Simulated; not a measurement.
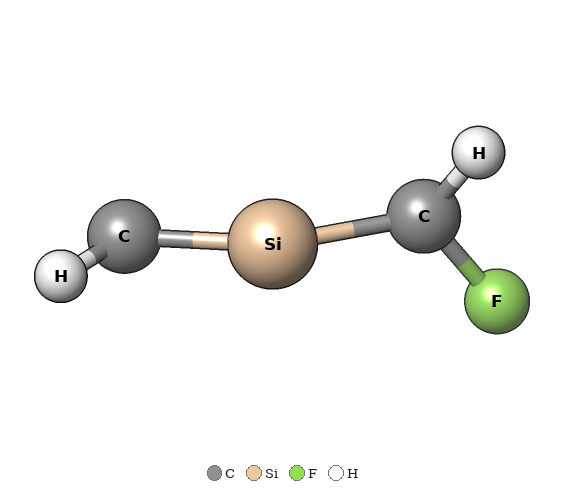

Charge −1, singlet. The geometry was computed by an optimisation with PBE0-D4/def2-TZVPD. No frequency run is at hand to confirm it as a minimum. Method: RKS PBE0-D4/def2-TZVPPD.

Question: Estimate the HOMO energy (Kohn–Sham orbital).

Answer: −0.39 eV.

The PBE0-D4/def2-TZVPPD run behind this (6 atoms in its input) took 2.7 s of wall time on 2 threads of Intel Xeon Platinum 8259CL. The host was shared, and the program was a development build.
